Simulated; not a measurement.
# Geometry relaxation of C2H6AlN (charge +1)

System: C2H6AlN, charge +1, multiplicity 2.
Method: HF/3-21G, UHF.

The starting geometry was optimised with HF/3-21G.

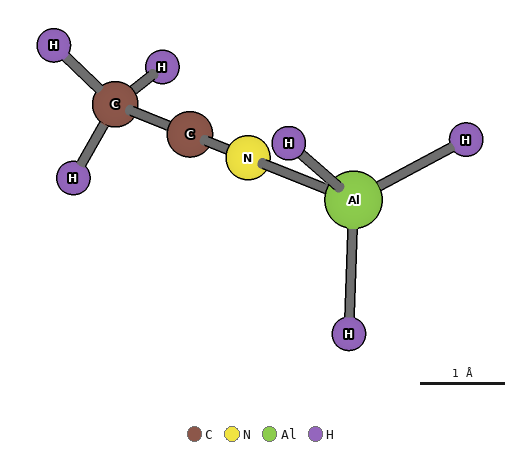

**Figure 1.** The structure as given in the input (ball-and-stick view, seen at a tilt). Sticks mark near contacts. Bond lengths as drawn: Al–H 1.61 to 1.62 Å, Al–N 2.05 Å, C–C 1.46 Å, C–H 1.08 Å and C–N 1.13 Å.

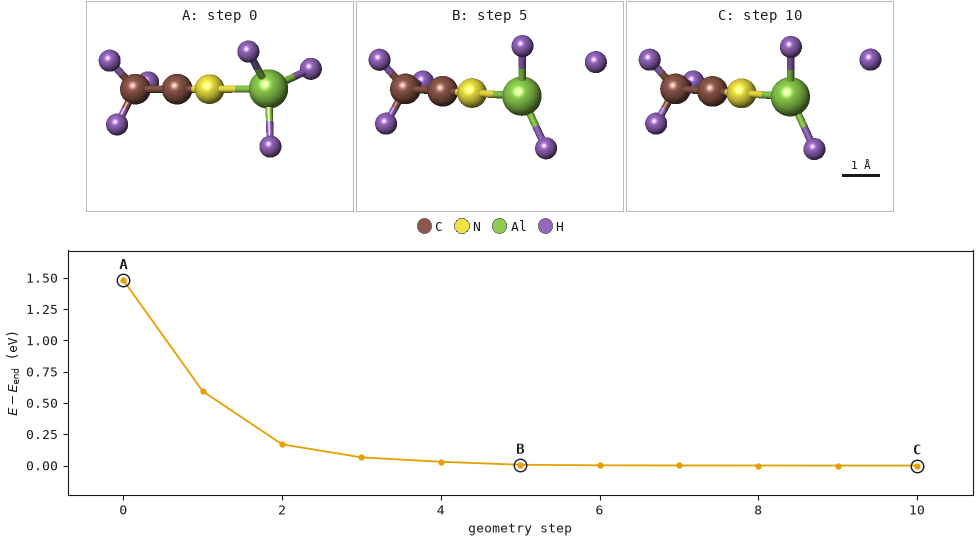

**Figure 2.** Frames of the relaxation (ball-and-stick view, seen at a tilt) above the curves, on which the letters mark them (the first geometry is step 0 here and step 1 in the log).

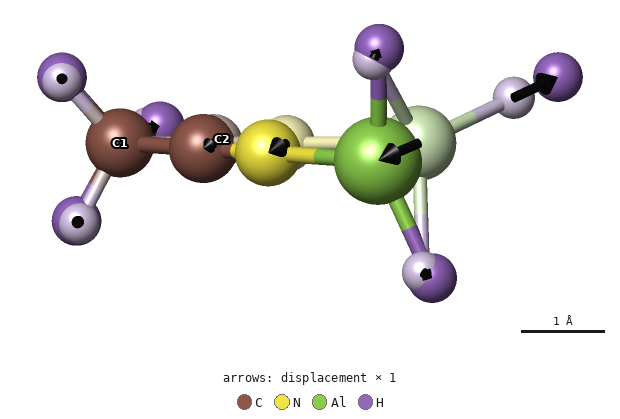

**Figure 3.** Start (faint) and end (solid) with the displacements as black arrows, at true length (ball-and-stick view, seen at a tilt). The two geometries are laid on each other by the best rigid fit. Over 10 geometry steps the energy falls by 1.482 eV. The largest force component goes from 5.1 to 0.0025 eV/Å. H10 moves most after the best rigid fit: 0.74 Å. Largest moves by element: H 0.74 Å, Al 0.64 Å, N 0.34 Å, C 0.18 Å. Among the contacts that change: Al4–H10 1.615 → 2.993 Å, N3–Al4 2.055 → 1.937 Å, Al4–H8 1.615 → 1.566 Å, C2–N3 1.134 → 1.138 Å. Bonds break: Al4–H10 (1.62 → 2.99 Å). Among the angles that change: H8–Al4–H9 117.1° → 142.1°, N3–Al4–H8 100.0° → 109.0°. (Atoms are counted from 1 in the order of the input.)

The input and output of the run follow.

## Input
```yaml
basis:
  gaussian: {orbitals: 3-21G.json}
crystal:
  periodic: [false, false, false]
  atoms:
    - {symbol: C, position_ang: [-1.011024, 1.561734, -1.230459]}
    - {symbol: C, position_ang: [-0.348339, 0.540865, -0.429542]}
    - {symbol: "N", position_ang: [0.167723, -0.253690, 0.194024]}
    - {symbol: Al, position_ang: [1.105228, -1.690935, 1.324666]}
    - {symbol: H, position_ang: [-1.507693, 2.270086, -0.579828]}
    - {symbol: H, position_ang: [-1.743430, 1.098082, -1.878810]}
    - {symbol: H, position_ang: [-0.279361, 2.083478, -1.833965]}
    - {symbol: H, position_ang: [0.548933, -3.023986, 0.602423]}
    - {symbol: H, position_ang: [0.502863, -1.338818, 2.781155]}
    - {symbol: H, position_ang: [2.648000, -1.297915, 1.053335]}
total_charge: 1
magnetization: {spin_polarized: true, initial_magnetization: 1}
hamiltonian: {xc: hf}
relax: {}
```

Command:
```bash
dft run run.yaml --threads 1 --pin off --max-ram 3480MiB --events-out events.jsonl --progress --plain --runs-dir runs
```

## The program's output
```
The last accepted step is kept in runs//last_step.txt (removed where the run ends without a failure and the disk answers)
Functional definition: HF
  name "HF"
  exchange = exact_x
  correlation = 0
703 factors; integrals over basis functions are off by at most 4.2e-4 eV
mean field evaluation 1: about -10151.2837 eV, gradient 2.6e1 eV
mean field evaluation 2: about -10151.4511 eV, gradient 2.6e1 eV
mean field evaluation 4: about -10154.8981 eV, gradient 3.8e0 eV
mean field evaluation 8: about -10155.0679 eV, gradient 1.9e-1 eV
mean field evaluation 16: about -10155.0700 eV, gradient 3.1e-2 eV
mean field evaluation 32: about -10155.0748 eV, gradient 6.5e-5 eV
mean field evaluation 64: about -10155.0615 eV, gradient 7.2e-1 eV
mean field evaluation 96: about -10155.0614 eV, gradient 7.2e-1 eV
mean field evaluation 128: about -10155.0617 eV, gradient 3.8e-1 eV
mean field evaluation 160: about -10153.6846 eV, gradient 1.8e1 eV
mean field evaluation 192: about -10155.0657 eV, gradient 9.7e-3 eV
mean field evaluation 224: about -10154.4244 eV, gradient 5.1e0 eV
mean field evaluation 256: about -10154.9681 eV, gradient 1.8e0 eV
mean field evaluation 288: about -10155.0712 eV, gradient 3.7e-2 eV
mean field -10155.07511793 eV, -373.1921272268 hartree, gradient 2.5e-6 eV, S^2 0.776708; 3 other end points of the search recorded, 0 dependent functions left out
the calculation of the forces begins
reference -10155.07511793 eV, -373.1921272268 hartree; 19, 18 occupied and 33, 34 virtual orbitals, 703 factors
relax step   1: F+E_penalty+E_count = -10155.07511793 eV  Δ(F+E_penalty+E_count) = +0.000e0 eV  max|allowed force component| = 5.120e0 eV/Å  Δτ_max = 0.0000 Å  (512 SCF iters, accepted)
these checks for a lower state are left out or cut short: starts, cluster_reference, orbital_swaps, neighbouring_geometries, increment
703 factors; integrals over basis functions are off by at most 4.2e-4 eV
mean field -10155.96275728 eV, -373.2247473712 hartree, gradient 7.6e-5 eV, S^2 0.758774; 1 other end points of the search recorded, 0 dependent functions left out
[... from here on the field's lines of each further geometry are left out, up to the last ...]
relax step   2: F+E_penalty+E_count = -10155.96275728 eV  Δ(F+E_penalty+E_count) = -8.876e-1 eV  max|allowed force component| = 2.732e0 eV/Å  Δτ_max = 0.1945 Å  (76 SCF iters, accepted)
relax step   3: F+E_penalty+E_count = -10156.38755574 eV  Δ(F+E_penalty+E_count) = -4.248e-1 eV  max|allowed force component| = 6.480e-1 eV/Å  Δτ_max = 0.1967 Å  (58 SCF iters, accepted)
relax step   4: F+E_penalty+E_count = -10156.49150874 eV  Δ(F+E_penalty+E_count) = -1.040e-1 eV  max|allowed force component| = 1.974e-1 eV/Å  Δτ_max = 0.1964 Å  (58 SCF iters, accepted)
relax step   5: F+E_penalty+E_count = -10156.52708286 eV  Δ(F+E_penalty+E_count) = -3.557e-2 eV  max|allowed force component| = 2.434e-1 eV/Å  Δτ_max = 0.2000 Å  (59 SCF iters, accepted)
relax step   6: F+E_penalty+E_count = -10156.55087317 eV  Δ(F+E_penalty+E_count) = -2.379e-2 eV  max|allowed force component| = 8.914e-2 eV/Å  Δτ_max = 0.1159 Å  (60 SCF iters, accepted)
relax step   7: F+E_penalty+E_count = -10156.55508221 eV  Δ(F+E_penalty+E_count) = -4.209e-3 eV  max|allowed force component| = 4.822e-2 eV/Å  Δτ_max = 0.0855 Å  (59 SCF iters, accepted)
relax step   8: F+E_penalty+E_count = -10156.55655603 eV  Δ(F+E_penalty+E_count) = -1.474e-3 eV  max|allowed force component| = 2.486e-2 eV/Å  Δτ_max = 0.0645 Å  (58 SCF iters, accepted)
relax step   9: F+E_penalty+E_count = -10156.55672549 eV  Δ(F+E_penalty+E_count) = -1.695e-4 eV  max|allowed force component| = 8.121e-2 eV/Å  Δτ_max = 0.0509 Å  (55 SCF iters, accepted)
relax step  10: F+E_penalty+E_count = -10156.55714642 eV  Δ(F+E_penalty+E_count) = -4.209e-4 eV  max|allowed force component| = 1.438e-2 eV/Å  Δτ_max = 0.0113 Å  (57 SCF iters, accepted)
the calculation of the forces begins
reference -10156.55715290 eV, -373.2465910075 hartree; 19, 18 occupied and 33, 34 virtual orbitals, 703 factors
relax step  11: F+E_penalty+E_count = -10156.55715290 eV  Δ(F+E_penalty+E_count) = -6.487e-6 eV  max|allowed force component| = 2.513e-3 eV/Å  Δτ_max = 0.0038 Å  (44 SCF iters, accepted)
703 factors; integrals over basis functions are off by at most 4.3e-4 eV
mean field evaluation 384: about -10156.5572 eV, gradient 4.8e-5 eV
mean field -10156.55715290 eV, -373.2465910075 hartree, gradient 6.3e-5 eV, S^2 0.750043; 1 other end points of the search recorded, 0 dependent functions left out
the calculation of the forces begins
reference -10156.55715290 eV, -373.2465910075 hartree; 19, 18 occupied and 33, 34 virtual orbitals, 703 factors
Total energy: -10156.55715290 eV, -373.2465910075 hartree
Atom 0 at    -0.994549     1.576617    -1.241030 Å, force    -0.001245     0.000139    -0.000412 eV/Å
Atom 1 at    -0.517202     0.491639    -0.393960 Å, force    -0.000028     0.002513    -0.001981 eV/Å
Atom 2 at    -0.144389    -0.356226     0.267917 Å, force    -0.000303    -0.001001     0.001472 eV/Å
Atom 3 at     0.477960    -1.801440     1.397268 Å, force     0.000950    -0.001608    -0.001606 eV/Å
Atom 4 at    -1.464478     2.336960    -0.628110 Å, force     0.001665     0.000216     0.001575 eV/Å
Atom 5 at    -1.713760     1.190552    -1.954204 Å, force     0.000712    -0.002086    -0.000660 eV/Å
Atom 6 at    -0.157720     2.011696    -1.775808 Å, force    -0.000317     0.000066     0.000496 eV/Å
Atom 7 at     0.643576    -3.092099     0.526663 Å, force    -0.000548     0.001789     0.001546 eV/Å
Atom 8 at     0.595871    -1.281652     2.869243 Å, force    -0.000326    -0.000360    -0.000163 eV/Å
Atom 9 at     3.357592    -1.127144     0.935021 Å, force    -0.000559     0.000332    -0.000267 eV/Å
Dipole moment:    -0.141165     0.309998    -0.242850 e Å
```

## Trajectory as extended XYZ (Å, eV, eV/Å), 10 of the 11 frames kept, from step=1 to step=11
```
10
Properties=species:S:1:pos:R:3:forces:R:3 step=1 energy=-10155.07512
C    -1.0110    1.5617   -1.2305   -0.0431   0.0025   0.0149
C    -0.3483    0.5409   -0.4295   -0.2916   0.3305  -0.2658
N     0.1677   -0.2537    0.1940    1.0770  -0.7830   0.6280
Al    1.1052   -1.6909    1.3247   -5.1203  -0.3872   0.1918
H    -1.5077    2.2701   -0.5798   -0.0141   0.0206   0.0327
H    -1.7434    1.0981   -1.8788   -0.0216  -0.0308  -0.0239
H    -0.2794    2.0835   -1.8340    0.0375   0.0099  -0.0219
H     0.5489   -3.0240    0.6024    0.9816   0.0872  -0.2508
H     0.5029   -1.3388    2.7812    0.9765   0.2843   0.0047
H     2.6480   -1.2979    1.0533    2.4181   0.4662  -0.3095
10
Properties=species:S:1:pos:R:3:forces:R:3 step=2 energy=-10155.96276
C    -1.0109    1.5696   -1.2362   -0.0099   0.0083   0.0004
C    -0.3498    0.5493   -0.4361   -0.0484  -0.0216   0.0146
N     0.1576   -0.2516    0.1922    0.4533  -0.4035   0.3219
Al    0.9118   -1.7089    1.3344   -2.7320  -0.2938   0.1693
H    -1.5076    2.2762   -0.5827   -0.0051   0.0282   0.0045
H    -1.7431    1.1023   -1.8835   -0.0092  -0.0023  -0.0252
H    -0.2765    2.0891   -1.8390    0.0093   0.0286  -0.0276
H     0.6519   -3.0786    0.5284    0.5562   0.4277   0.1024
H     0.6027   -1.2789    2.8553    0.5676   0.0196  -0.4248
H     2.6467   -1.3197    1.0702    1.2181   0.2087  -0.1357
10
Properties=species:S:1:pos:R:3:forces:R:3 step=3 energy=-10156.38756
C    -1.0059    1.5685   -1.2350   -0.0004   0.0138  -0.0093
C    -0.3529    0.5435   -0.4315    0.0326  -0.0430   0.0345
N     0.1389   -0.2648    0.2021   -0.1338  -0.0006  -0.0022
Al    0.7160   -1.7253    1.3430   -0.6480  -0.1654   0.1144
H    -1.5032    2.2772   -0.5829    0.0158   0.0083   0.0022
H    -1.7388    1.1032   -1.8845    0.0133  -0.0006  -0.0086
H    -0.2704    2.0876   -1.8380    0.0204  -0.0010   0.0004
H     0.7151   -3.0598    0.5154    0.1039   0.0530  -0.0413
H     0.6660   -1.2604    2.8420    0.1040   0.0550  -0.0383
H     2.7180   -1.3207    1.0724    0.4921   0.0805  -0.0519
10
Properties=species:S:1:pos:R:3:forces:R:3 step=4 energy=-10156.49151
C    -1.0113    1.5723   -1.2380    0.0183   0.0064  -0.0081
C    -0.3886    0.5350   -0.4255    0.0378   0.0127  -0.0080
N     0.0833   -0.2808    0.2134   -0.1707   0.0039  -0.0063
Al    0.6370   -1.7427    1.3548   -0.1956  -0.0908   0.0656
H    -1.5031    2.2912   -0.5924    0.0098  -0.0033  -0.0096
H    -1.7423    1.1203   -1.8996    0.0146   0.0130   0.0043
H    -0.2558    2.0772   -1.8296    0.0041  -0.0121   0.0105
H     0.6993   -3.0580    0.5052    0.0421   0.0184  -0.0115
H     0.6501   -1.2507    2.8426    0.0423   0.0163  -0.0135
H     2.9144   -1.3150    1.0720    0.1974   0.0356  -0.0234
10
Properties=species:S:1:pos:R:3:forces:R:3 step=5 energy=-10156.52708
C    -0.9864    1.5702   -1.2360   -0.0123  -0.0901   0.0555
C    -0.4876    0.4895   -0.3911    0.2349  -0.1140   0.0823
N    -0.0947   -0.3540    0.2678   -0.2133   0.2434  -0.1894
Al    0.5386   -1.7978    1.3958    0.1017   0.0915  -0.0684
H    -1.4650    2.3153   -0.6144   -0.0206   0.0814   0.0184
H    -1.7095    1.1657   -1.9315   -0.0566   0.0080  -0.0871
H    -0.1709    2.0262   -1.7889   -0.0038  -0.0844   0.0848
H     0.7230   -3.0504    0.4580   -0.0616   0.0445   0.2199
H     0.6745   -1.2040    2.8489   -0.0553  -0.2026  -0.1006
H     3.0608   -1.2118    0.9943    0.0870   0.0223  -0.0154
10
Properties=species:S:1:pos:R:3:forces:R:3 step=7 energy=-10156.55508
C    -0.9953    1.5777   -1.2420    0.0182  -0.0286   0.0188
C    -0.5188    0.4916   -0.3935   -0.0281   0.0482  -0.0386
N    -0.1438   -0.3554    0.2679    0.0405  -0.0214   0.0178
Al    0.5117   -1.7923    1.3908   -0.0399  -0.0062   0.0040
H    -1.4635    2.3394   -0.6295   -0.0023  -0.0044  -0.0011
H    -1.7139    1.1924   -1.9563    0.0019   0.0004   0.0074
H    -0.1560    2.0102   -1.7753   -0.0088   0.0024  -0.0013
H     0.6811   -3.0824    0.5214   -0.0018  -0.0048  -0.0086
H     0.6334   -1.2745    2.8626   -0.0022   0.0071   0.0068
H     3.2482   -1.1579    0.9568    0.0225   0.0073  -0.0052
10
Properties=species:S:1:pos:R:3:forces:R:3 step=8 energy=-10156.55656
C    -0.9916    1.5760   -1.2407   -0.0078  -0.0017   0.0055
C    -0.5212    0.4895   -0.3920   -0.0116  -0.0033   0.0025
N    -0.1522   -0.3593    0.2707    0.0247   0.0173  -0.0129
Al    0.4915   -1.7975    1.3944   -0.0174  -0.0249   0.0188
H    -1.4596    2.3390   -0.6293    0.0000  -0.0023  -0.0011
H    -1.7102    1.1930   -1.9562   -0.0007  -0.0009   0.0011
H    -0.1509    2.0066   -1.7725    0.0049   0.0079  -0.0079
H     0.6617   -3.0885    0.5266   -0.0003  -0.0056  -0.0122
H     0.6141   -1.2815    2.8667   -0.0008   0.0105   0.0085
H     3.3013   -1.1283    0.9352    0.0090   0.0031  -0.0022
10
Properties=species:S:1:pos:R:3:forces:R:3 step=9 energy=-10156.55673
C    -0.9934    1.5759   -1.2406   -0.0586  -0.0150   0.0067
C    -0.5171    0.4908   -0.3932    0.0812   0.0721  -0.0528
N    -0.1360   -0.3541    0.2670   -0.0465  -0.0686   0.0503
Al    0.4757   -1.8030    1.3985    0.0246   0.0197  -0.0130
H    -1.4636    2.3357   -0.6271   -0.0017   0.0039  -0.0050
H    -1.7131    1.1888   -1.9529    0.0004   0.0108  -0.0015
H    -0.1580    2.0120   -1.7765    0.0126  -0.0118   0.0084
H     0.6422   -3.0919    0.5265   -0.0058  -0.0092  -0.0010
H     0.5944   -1.2822    2.8695   -0.0061  -0.0019   0.0079
H     3.3518   -1.1232    0.9319    0.0001   0.0001   0.0000
10
Properties=species:S:1:pos:R:3:forces:R:3 step=10 energy=-10156.55715
C    -0.9951    1.5768   -1.2412    0.0144   0.0013   0.0016
C    -0.5178    0.4918   -0.3941   -0.0024  -0.0018   0.0001
N    -0.1455   -0.3563    0.2678    0.0037   0.0001   0.0004
Al    0.4777   -1.8013    1.3970   -0.0013   0.0006   0.0003
H    -1.4644    2.3372   -0.6279   -0.0043   0.0014  -0.0002
H    -1.7138    1.1904   -1.9544   -0.0058   0.0003  -0.0032
H    -0.1581    2.0120   -1.7758   -0.0037  -0.0023   0.0016
H     0.6433   -3.0921    0.5268    0.0001   0.0003  -0.0003
H     0.5955   -1.2813    2.8689    0.0003  -0.0003  -0.0001
H     3.3611   -1.1282    0.9360   -0.0010   0.0003  -0.0003
10
Properties=species:S:1:pos:R:3:forces:R:3 step=11 energy=-10156.55715
C    -0.9945    1.5766   -1.2410   -0.0012   0.0001  -0.0004
C    -0.5172    0.4916   -0.3940    0.0000   0.0025  -0.0020
N    -0.1444   -0.3562    0.2679   -0.0003  -0.0010   0.0015
Al    0.4780   -1.8014    1.3973    0.0009  -0.0016  -0.0016
H    -1.4645    2.3370   -0.6281    0.0017   0.0002   0.0016
H    -1.7138    1.1906   -1.9542    0.0007  -0.0021  -0.0007
H    -0.1577    2.0117   -1.7758   -0.0003   0.0001   0.0005
H     0.6436   -3.0921    0.5267   -0.0005   0.0018   0.0015
H     0.5959   -1.2817    2.8692   -0.0003  -0.0004  -0.0002
H     3.3576   -1.1271    0.9350   -0.0006   0.0003  -0.0003
```

## Key numbers

| quantity | value |
| --- | --- |
| outcome | converged |
| total energy | −373.246591 hartree |
| basis functions | 52 |
| largest force | 0.003 eV/Å |
| ⟨S²⟩ | 0.750 |
| SCF solution under orbital rotations | stable |
| hardware | 1 thread of Arm Neoverse V2, 112 GiB of memory available, shared host |
| wall time | 14 s |
| peak memory | 0.12 GiB |
